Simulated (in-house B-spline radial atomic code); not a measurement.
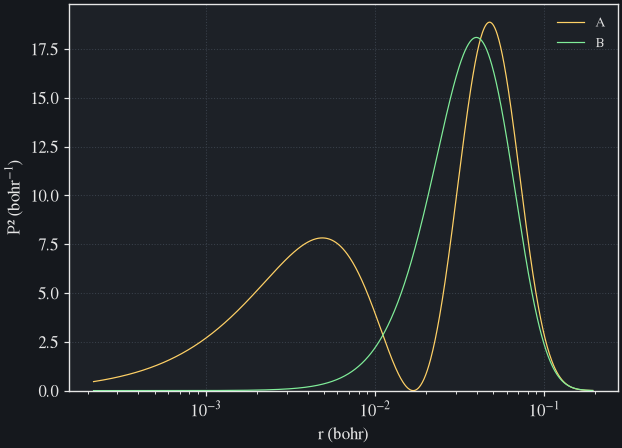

System: U⁸³⁺ (Z = 92, 9 electrons), configuration [He] 2s2 2p5 (high spin). Theory: scalar-relativistic (spin-free one-electron X2C) TPSSh, spin-polarised, spherical density, exact exchange averaged over the configuration, Fermi nucleus, basis-set limit (computed with an in-house B-spline radial code). Radial functions and radii carry no picture-change correction.

```
Z = 92
electrons = 9.0
configuration = [He] 2s2 2p5
hamiltonian = x2c
method = tpssh
spin_polarised = True
nucleus = fermi
rms_radius = 5.8571
mass_number = 238
atomic_mass = 238.050786936
speed_of_light = 137.035999084
exact_exchange = averaged over the configuration
```

Launched within a batch that task.json describes:
```bash
python run_scf.py task.json out
```

The plot shows the radial probability densities P² of 2s up and 2p up.

Which curve belongs to which orbital?

Answer. A is 2s up; B is 2p up. 2p up: outer maximum at 0.0397 bohr, ⟨r⟩ = 0.0513 bohr, 0 nodes, eigenvalue −26.70 keV; 2s up: outer maximum at 0.0476 bohr, ⟨r⟩ = 0.0553 bohr, 1 node, eigenvalue −30.13 keV.

Time and hardware: the calculation behind this took 0.49 s on one thread (processor not recorded).
